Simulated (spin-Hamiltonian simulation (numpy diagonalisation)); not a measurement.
# A boron centre: what one parameter does to the EPR spectrum

Both are simulated powder spectra of a spin-1/2 centre with a boron nucleus at 9.3 GHz, from spin Hamiltonians that differ in one respect. The hyperfine coupling to ¹¹B was multiplied by 0.60: A⊥(¹¹B) = 71.7 MHz and A∥(¹¹B) = 84.2 MHz before, A⊥(¹¹B) = 43.0 MHz and A∥(¹¹B) = 50.5 MHz after.

For spectrum 1: spin S = 1/2; g = 2.0178; A⊥(¹¹B) = 71.7 MHz and A∥(¹¹B) = 84.2 MHz.

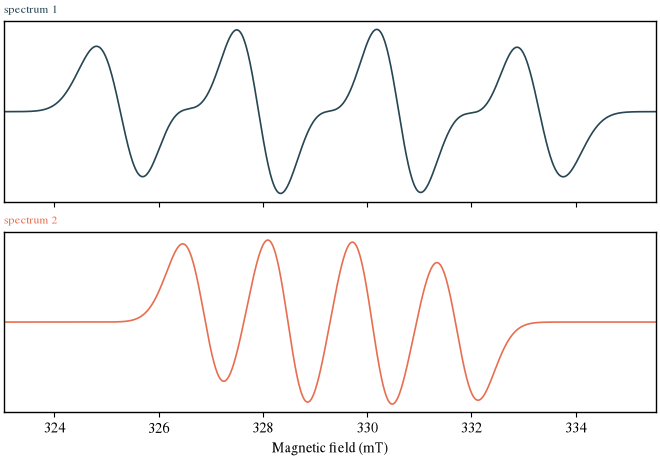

The splitting of the lines changes in the same proportion, while their centre stays near the field that g sets.
